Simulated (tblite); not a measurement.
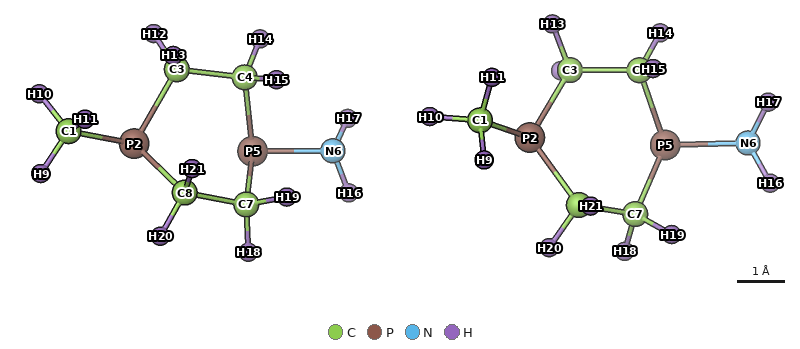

Two geometries of C₅H₁₃NP₂, drawn at one scale. One is the start of a relaxation, the other its converged end. Style: ball-and-stick. Shown at a tilt.

Theory: GFN2-xTB geometry optimisation, gas phase in tblite. 

Which of the two is the end point?

The left one is the relaxed one. The energy falls by 2.713 eV in 156 geometry steps. H9 moves most after the best rigid fit: 1.66 Å. By element the largest moves are H 1.66 Å, C 0.75 Å, P 0.43 Å, N 0.38 Å. Some distances before and after: P2–P5 3.194 → 2.776 Å, P5–N6 1.782 → 1.724 Å, C7–C8 1.486 → 1.528 Å, P5–C7 1.822 → 1.858 Å. Among the angles between lasting bonds that change: C3–P2–C8 115.8° → 96.4°, N6–P5–C7 114.4° → 96.4°, C4–P5–C7 114.4° → 96.6°. Groups turn about C3–C4 by about 45°.

Run time: the GFN2-xTB geometry optimisation behind this (21 atoms in its input) took 1.4 s of wall time on one thread of Arm Neoverse V1, with a peak memory of 0.18 GiB. The host was shared with other jobs, which can slow a run.
